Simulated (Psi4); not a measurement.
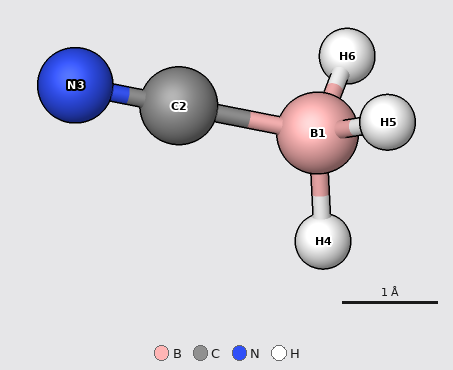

Figure 1. The structure as given in the input (ball-and-stick view, seen at a tilt; atoms are numbered from 1 in the order of the input). Bond lengths as drawn: B–C 1.56 Å, B–H 1.22 Å and C–N 1.16 Å.

# Energy and gradient calculation of CH3BN (charge −1)

System: CH3BN, charge −1.
Method: PBE0/def2-SVP, RKS (Psi4 1.11).

The geometry comes from this level: GFN2-xTB.

**Input (run.py)**
```python
import psi4

psi4.set_memory('1600 MB')
psi4.set_num_threads(1)
psi4.core.set_output_file('ch3bn.out', False)

m = psi4.geometry("""
-1 1
B     -0.274220     0.361640    -0.245060
C      0.552190    -0.729680     0.493070
N      1.168130    -1.542260     1.043470
H     -1.344600    -0.122440    -0.588070
H      0.356920     0.734400    -1.225380
H     -0.458410     1.298330     0.521960
symmetry c1
""")

psi4.set_options({
    'basis': 'def2-SVP',
    'puream': True,
    'e_convergence': 1e-09,
    'd_convergence': 1e-08,
    'scf_type': 'pk',
    'dft_radial_points': 99,
    'dft_spherical_points': 590,
})

result, w = psi4.gradient("pbe0", molecule=m, return_wfn=True)
print('gradient / Eh bohr^-1')
print(result.np.round(6))
print(f'energy = {w.energy():.10f} Eh')
```

Launch command:
```bash
python run.py
```

**Log**
```
gradient() will perform analytic gradient computation.

   => Loading Basis Set <=

    Name: DEF2-SVP
    Role: ORBITAL
    Keyword: BASIS

         ---------------------------------------------------------
                                   SCF
                              RKS Reference
                        1 Threads,   1525 MiB Core
         ---------------------------------------------------------

  ==> Geometry <==

    Molecular point group: c1
    Full point group: C1

    Geometry (in Angstrom), charge = -1, multiplicity = 1:

       Center              X                  Y                   Z               Mass
    ------------   -----------------  -----------------  -----------------  -----------------
         B           -0.736488475826     0.972240122613    -0.657917213403    11.009305360000
         C            0.089921524174    -0.119079877387     0.080212786597    12.000000000000
         N            0.705861524174    -0.931659877387     0.630612786597    14.003074004430
         H           -1.806868475826     0.488160122613    -1.000927213403     1.007825032230
         H           -0.105348475826     1.345000122613    -1.638237213403     1.007825032230
         H           -0.920678475826     1.908930122613     0.109102786597     1.007825032230

  Running in c1 symmetry.

  Rotational constants: A =      4.14453  B =      0.29179  C =      0.29179 [cm^-1]
  Rotational constants: A = 124249.87951  B =   8747.76679  C =   8747.71244 [MHz]
  Nuclear repulsion =   51.043412472214783

  Charge       = -1
  Multiplicity = 1
  Electrons    = 22
  Nalpha       = 11
  Nbeta        = 11

  ==> Algorithm <==

  SCF Algorithm Type is PK.
  DIIS enabled.
  MOM disabled.
  Fractional occupation disabled.
  Guess Type is SAD.
  Energy threshold   = 1.00e-09
  Density threshold  = 1.00e-08
  Integral threshold = 1.00e-12

  ==> Primary Basis <==

  Basis Set: DEF2-SVP
    Blend: DEF2-SVP
    Number of shells: 27
    Number of basis functions: 57
    Number of Cartesian functions: 60
    Spherical Harmonics?: true
    Max angular momentum: 2

  ==> DFT Potential <==

   => LibXC <=

    Version 7.1.2

   => Composite Functional: PBE0 <=

    PBE0 Hyb-GGA Exchange-Correlation Functional

    Deriv               =              1
    GGA                 =           TRUE
    Meta                =          FALSE

    Exchange Hybrid     =           TRUE
    MP2 Hybrid          =          FALSE

   => Exchange Functionals <=

    0.7500   Perdew, Burke & Ernzerhof

   => Exact (HF) Exchange <=

    0.2500               HF

   => Correlation Functionals <=

    1.0000   Perdew, Burke & Ernzerhof

   => LibXC Density Thresholds  <==

    XC_HYB_GGA_XC_PBEH:  1.00E-15

   => Molecular Quadrature <=

    Radial Scheme          =       TREUTLER
    Pruning Scheme         =           NONE
    Nuclear Scheme         =       TREUTLER

    Blocking Scheme        =         OCTREE
    BS radius alpha        =              1
    Pruning alpha          =              1
    Radial Points          =             99
    Spherical Points       =            590
    Total Points           =         334687
    Total Blocks           =           2445
    Max Points             =            256
    Max Functions          =             57
    Weights Tolerance      =       1.00E-15

  ==> Integral Setup <==

  Using in-core PK algorithm.
   Calculation information:
      Number of atoms:                   6
      Number of AO shells:              27
      Number of primitives:             51
      Number of atomic orbitals:        60
      Number of basis functions:        57

      Integral cutoff                 1.00e-12
      Number of threads:                 1

  Performing in-core PK
  Using 2734062 doubles for integral storage.
  We computed 70048 shell quartets total.
  Whereas there are 71631 unique shell quartets.

  ==> DiskJK: Disk-Based J/K Matrices <==

    J tasked:                  Yes
    K tasked:                  Yes
    wK tasked:                  No
    Memory [MiB]:              656
    Schwarz Cutoff:          1E-12

  Cached 100.0% of DFT collocation blocks in 0.477 [GiB].

  Minimum eigenvalue in the overlap matrix is 3.0442329116E-03.
  Reciprocal condition number of the overlap matrix is 6.1291806306E-04.
    Using symmetric orthogonalization.

  ==> Pre-Iterations <==

  SCF Guess: Superposition of Atomic Densities via on-the-fly atomic UHF (no occupation information).

   -------------------------
    Irrep   Nso     Nmo
   -------------------------
     A         57      57
   -------------------------
    Total      57      57
   -------------------------

  ==> Iterations <==

                        Total Energy        Delta E     RMS |[F,P]|

   @RKS iter SAD:  -118.46838055429741   -1.18468e+02   0.00000e+00
   @RKS iter   1:  -119.08596823806732   -6.17588e-01   9.93221e-03 DIIS/ADIIS
   @RKS iter   2:  -119.17193836255069   -8.59701e-02   8.11134e-03 DIIS/ADIIS
   @RKS iter   3:  -119.30394685574132   -1.32008e-01   1.50372e-03 DIIS/ADIIS
   @RKS iter   4:  -119.30700285702062   -3.05600e-03   4.71261e-04 DIIS/ADIIS
   @RKS iter   5:  -119.30732253789188   -3.19681e-04   5.58511e-05 DIIS
   @RKS iter   6:  -119.30732912941117   -6.59152e-06   1.51739e-05 DIIS
   @RKS iter   7:  -119.30732955495895   -4.25548e-07   2.06232e-06 DIIS
   @RKS iter   8:  -119.30732956274360   -7.78465e-09   1.05330e-07 DIIS
   @RKS iter   9:  -119.30732956278581   -4.22062e-11   1.84659e-08 DIIS
   @RKS iter  10:  -119.30732956278626   -4.54747e-13   1.64843e-09 DIIS
  Energy and wave function converged.

  ==> Post-Iterations <==

   Electrons on quadrature grid:
      Ntotal   =   22.0000000461 ; deviation = 4.613e-08

    Orbital Energies [Eh]
    ---------------------

    Doubly Occupied:

       1A    -14.155743     2A    -10.030710     3A     -6.523496
       4A     -0.689318     5A     -0.364805     6A     -0.196921
       7A     -0.159534     8A     -0.159500     9A     -0.141415
      10A     -0.088442    11A     -0.088353

    Virtual:

      12A      0.263923    13A      0.263945    14A      0.320440
      15A      0.383667    16A      0.383802    17A      0.383913
      18A      0.433896    19A      0.488718    20A      0.488808
      21A      0.566762    22A      0.776077    23A      0.777687
      24A      0.777748    25A      0.863933    26A      0.864228
      27A      0.880979    28A      0.929308    29A      1.027227
      30A      1.064450    31A      1.064465    32A      1.253572
      33A      1.259898    34A      1.259971    35A      1.345707
      36A      1.632671    37A      1.632802    38A      1.702967
      39A      1.788603    40A      1.788667    41A      1.858033
      42A      1.869393    43A      1.869461    44A      2.145439
      45A      2.164538    46A      2.164963    47A      2.375310
      48A      2.375365    49A      2.508371    50A      2.508384
      51A      2.708928    52A      2.778086    53A      2.778844
      54A      3.014847    55A      3.215230    56A      3.215339
      57A      3.650039

    Final Occupation by Irrep:
              A
    DOCC [    11 ]
    NA   [    11 ]
    NB   [    11 ]

  @RKS Final Energy:  -119.30732956278626

   => Energetics <=

    Nuclear Repulsion Energy =             51.0434124722147828
    One-Electron Energy =                -266.0022171251054601
    Two-Electron Energy =                 108.9446555356092432
    DFT Exchange-Correlation Energy =     -13.2931804455048237
    Empirical Dispersion Energy =           0.0000000000000000
    VV10 Nonlocal Energy =                  0.0000000000000000
    Total Energy =                       -119.3073295627862649

Computation Completed

Properties will be evaluated at   0.000000,   0.000000,   0.000000 [a0]

Properties computed using the SCF density matrix

 Multipole Moments:

 ------------------------------------------------------------------------------------
     Multipole            Electronic (a.u.)      Nuclear  (a.u.)        Total (a.u.)
 ------------------------------------------------------------------------------------

 L = 1.  Multiply by 2.5417464519 to convert [e a0] to [Debye]
 Dipole X            :          2.3109447           -1.9554470            0.3554977
 Dipole Y            :         -3.0540249            2.5836195           -0.4704053
 Dipole Z            :          2.0634637           -1.7462609            0.3172028
 Magnitude           :                                                    0.6695352

 ------------------------------------------------------------------------------------

	total time  =          5 seconds =       0.08 minutes

         ------------------------------------------------------------
                                   SCF GRAD
         ------------------------------------------------------------

  ==> Geometry <==

    Molecular point group: c1
    Full point group: C1

    Geometry (in Angstrom), charge = -1, multiplicity = 1:

       Center              X                  Y                   Z               Mass
    ------------   -----------------  -----------------  -----------------  -----------------
         B           -0.736488475826     0.972240122613    -0.657917213403    11.009305360000
         C            0.089921524174    -0.119079877387     0.080212786597    12.000000000000
         N            0.705861524174    -0.931659877387     0.630612786597    14.003074004430
         H           -1.806868475826     0.488160122613    -1.000927213403     1.007825032230
         H           -0.105348475826     1.345000122613    -1.638237213403     1.007825032230
         H           -0.920678475826     1.908930122613     0.109102786597     1.007825032230

  Nuclear repulsion =   51.043412472214783

  ==> Basis Set <==

  Basis Set: DEF2-SVP
    Blend: DEF2-SVP
    Number of shells: 27
    Number of basis functions: 57
    Number of Cartesian functions: 60
    Spherical Harmonics?: true
    Max angular momentum: 2

  ==> DirectJKGrad: Integral-Direct SCF Gradients <==

    Gradient:                    1
    J tasked:                  Yes
    K tasked:                  Yes
    wK tasked:                  No
    Integrals threads:           1
    Schwarz Cutoff:          1E-12

  ==> DFT Potential <==

   => LibXC <=

    Version 7.1.2

   => Composite Functional: PBE0 <=

    PBE0 Hyb-GGA Exchange-Correlation Functional

    Deriv               =              1
    GGA                 =           TRUE
    Meta                =          FALSE

    Exchange Hybrid     =           TRUE
    MP2 Hybrid          =          FALSE

   => Exchange Functionals <=

    0.7500   Perdew, Burke & Ernzerhof

   => Exact (HF) Exchange <=

    0.2500               HF

   => Correlation Functionals <=

    1.0000   Perdew, Burke & Ernzerhof

   => LibXC Density Thresholds  <==

    XC_HYB_GGA_XC_PBEH:  1.00E-15

   => Molecular Quadrature <=

    Radial Scheme          =       TREUTLER
    Pruning Scheme         =           NONE
    Nuclear Scheme         =       TREUTLER

    Blocking Scheme        =         OCTREE
    BS radius alpha        =              1
    Pruning alpha          =              1
    Radial Points          =             99
    Spherical Points       =            590
    Total Points           =         334687
    Total Blocks           =           2445
    Max Points             =            256
    Max Functions          =             57
    Weights Tolerance      =       1.00E-15

  -Total Gradient:
     Atom            X                  Y                   Z
    ------   -----------------  -----------------  -----------------
       1        0.002876861621    -0.004094699655     0.002462887720
       2        0.002736949303    -0.003622769676     0.002430942506
       3       -0.010788840546     0.014259227508    -0.009630595255
       4        0.005895631115     0.001415539234     0.002305709037
       5       -0.002290680594    -0.002706497140     0.005327102621
       6        0.001569844547    -0.005250622603    -0.002896168699

	total time  =          1 seconds =       0.02 minutes
```

**Standard output**
```
gradient / Eh bohr^-1
[[ 0.002877 -0.004095  0.002463]
 [ 0.002737 -0.003623  0.002431]
 [-0.010789  0.014259 -0.009631]
 [ 0.005896  0.001416  0.002306]
 [-0.002291 -0.002706  0.005327]
 [ 0.00157  -0.005251 -0.002896]]
energy = -119.3073295628 Eh
```

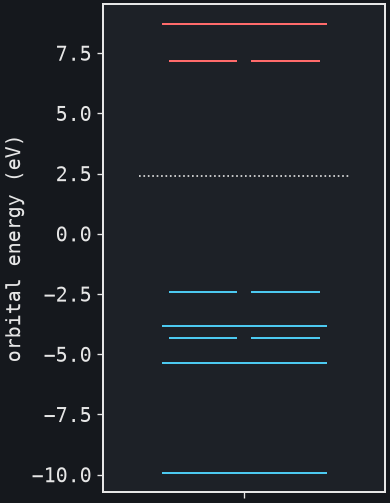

Figure 2. Orbital energies near the frontier; the dotted line parts filled from empty levels, and levels within 0.02 eV of each other stand side by side. Highest filled −2.40 eV, lowest empty 7.18 eV, 9.58 eV apart.

**Key numbers**

```json
{"quantity": "outcome", "value": "converged"}
{"quantity": "total energy", "value": "−119.307330 hartree"}
{"quantity": "basis functions", "value": "57"}
{"quantity": "largest force", "value": "1.044 eV/Å"}
{"quantity": "HOMO", "value": "−2.40 eV"}
{"quantity": "LUMO", "value": "7.18 eV"}
{"quantity": "hardware", "value": "1 thread of Intel Xeon (Granite Rapids), 64 GiB of memory available, shared host"}
{"quantity": "wall time", "value": "7.5 s"}
{"quantity": "peak memory", "value": "0.73 GiB"}
```
